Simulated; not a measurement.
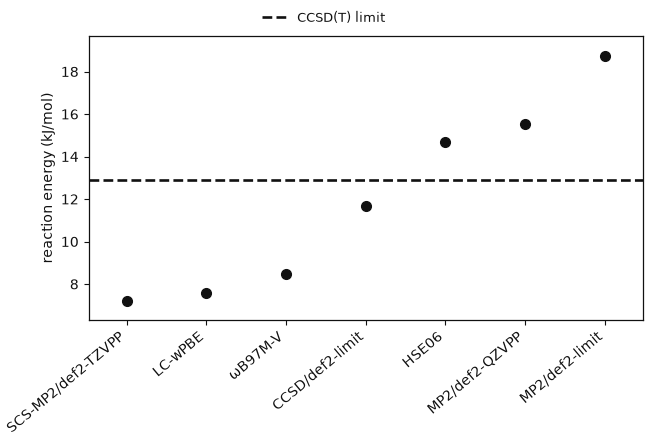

Electronic reaction energy of AlSiNH₃Br (Br[SiH]1[NH][AlH]1) + H₂O (O) → AlSiNH₄O (O[SiH]1[NH][AlH]1) + HBr (Br) (SMILES in brackets) at several levels (functionals in def2-TZVPP unless a basis is named), isolated molecules at PBE0-D4 triple-zeta geometries, minima by their frequencies, no zero-point or thermal terms. The line is frozen-core CCSD(T) at the basis limit (MP2 extrapolated from triple and quadruple zeta, plus CCSD(T) less MP2 in a smaller set). No dispersion term is added to LC-wPBE and HSE06. The distance of SCS-MP2/def2-TZVPP and MP2/def2-QZVPP to the limit includes basis error. The limit lies 6.6 kJ/mol from CCSD(T)/def2-TZVPP, so the line itself is uncertain by a part of that.

What do zero-point energy and temperature add?

Zero-point change −7.2 kJ/mol; at 298.15 K and 1 bar the CCSD(T) limit plus thermal terms gives an enthalpy of reaction of 4.8 and a free energy of 6.3 kJ/mol (harmonic PBE0-D4 modes, ideal gas).

What range do the values span, the line included?

From 7.2 kJ/mol (SCS-MP2/def2-TZVPP) to 18.7 kJ/mol (MP2/def2-limit).

Note: no scalar relativity up to krypton; outer-core shells are correlated without core-valence functions, which makes the correlated values less sure.
